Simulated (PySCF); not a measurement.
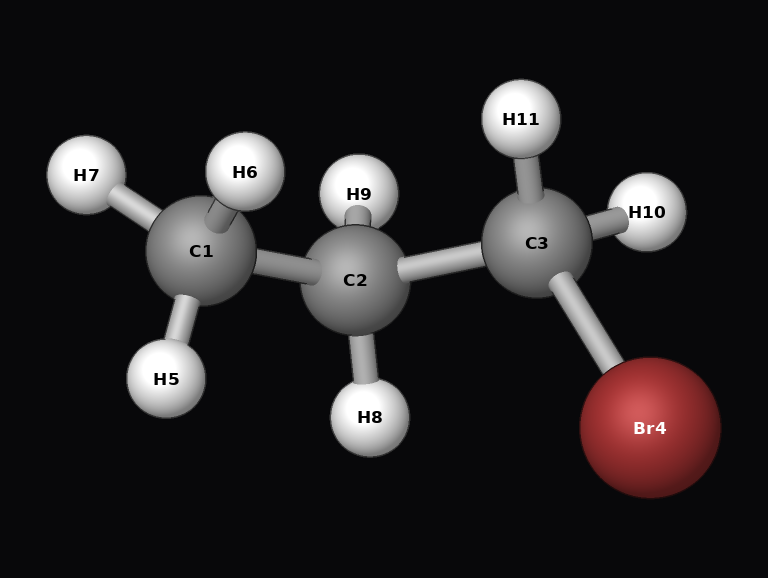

The questions are on isotropic NMR shieldings of the H atoms. Geometry: a frame of a GFN2-xTB molecular-dynamics simulation, not a minimum. Method: GIAO PBE0/pcSseg-1 NMR shielding, non-relativistic, gas phase (PySCF 2.14.0).

Which H atom is the most shielded (lowest chemical shift)?

Answer. H5 (30.50 ppm).

Which H atom is the least shielded (highest chemical shift)?

Answer. H10 (26.75 ppm).

How wide is the range of H shifts?

Answer. 3.75 ppm.

List the isotropic NMR shieldings of the H atoms.

```csv
atom,σ (ppm)
H5,30.50
H6,30.27
H7,29.36
H8,30.46
H9,29.63
H10,26.75
H11,28.80
```

Timing: the PBE0/pcSseg-1 NMR shielding run behind this (11 atoms in its input) took 28 s of wall time on one thread (processor not recorded).
